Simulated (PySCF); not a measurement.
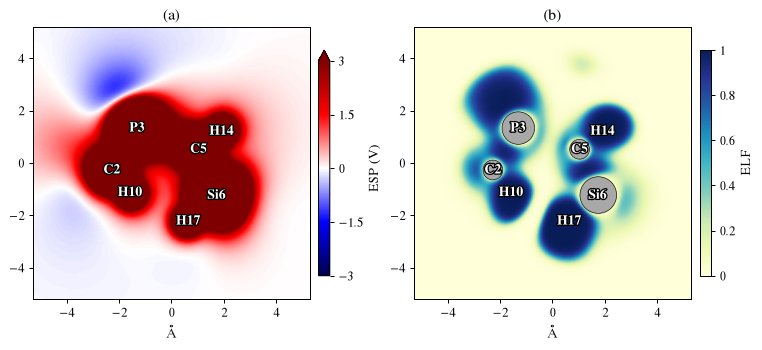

The picture shows: C4H13OPSi2. (a) electrostatic potential; (b) electron localisation function on the plane of atoms C5, Si6 and H17. Grey discs cover the atomic cores in the ELF map.

Geometry: PBE0-D3(BJ)/def2-SVP.

These are results of PBE0/pcSseg-1, SCF density, gas phase, non-relativistic in PySCF 2.14.0, not measurements.

```yaml
atoms:
  - { symbol: O, position_ang: [2.3324, -0.7467, 1.8602] }
  - { symbol: C, position_ang: [1.6096, -1.4401, 0.8836] }
  - { symbol: P, position_ang: [1.4629, -0.4302, -0.6862] }
  - { symbol: C, position_ang: [-0.1358, -1.1477, -1.3676] }
  - { symbol: C, position_ang: [-0.9696, 0.0262, -0.7882] }
  - { symbol: Si, position_ang: [-2.3779, -0.4600, 0.3721] }
  - { symbol: C, position_ang: [0.1817, 0.8222, -0.0981] }
  - { symbol: Si, position_ang: [0.4524, 2.5773, -0.7168] }
  - { symbol: H, position_ang: [3.2160, -0.5719, 1.5149] }
  - { symbol: H, position_ang: [0.6102, -1.6397, 1.3020] }
  - { symbol: H, position_ang: [2.0584, -2.4204, 0.6210] }
  - { symbol: H, position_ang: [-0.3719, -2.1462, -0.9630] }
  - { symbol: H, position_ang: [-0.1579, -1.2225, -2.4641] }
  - { symbol: H, position_ang: [-1.4313, 0.6096, -1.6052] }
  - { symbol: H, position_ang: [-3.4208, -1.2439, -0.3609] }
  - { symbol: H, position_ang: [-3.0005, 0.7631, 0.9656] }
  - { symbol: H, position_ang: [-1.8399, -1.3084, 1.4817] }
  - { symbol: H, position_ang: [0.1501, 0.8381, 1.0060] }
  - { symbol: H, position_ang: [1.6760, 3.1684, -0.0938] }
  - { symbol: H, position_ang: [-0.7290, 3.4384, -0.3920] }
  - { symbol: H, position_ang: [0.6194, 2.5593, -2.2042] }
```

**Read the bonding off the picture.**

Atoms in the plane: C, P, Si and H.
C–P (1.87 Å): the ELF peaks at about 0.95 between the atoms, as expected for a covalent bond.
C–Si (1.89 Å): the ELF peaks at about 0.95 between the atoms (a shared electron pair).
C–H (1.10 Å): the ELF climbs to about 1 towards the hydrogen, as it does in any bond to H (an ordinary covalent bond to hydrogen).
Si–H (1.50 Å): the ELF climbs to about 1 towards the hydrogen.
The ELF also peaks beside P3, away from the bonds: lone-pair regions.
Outside the dense part of the molecule the potential is most negative (−1.2 V) near P3.

The PBE0/pcSseg-1 NMR shielding run behind this (21 atoms in its input) took 47 s on one thread of AMD EPYC 9R14, with a peak memory of 1.1 GiB. The host was shared with other jobs, which can slow a run.
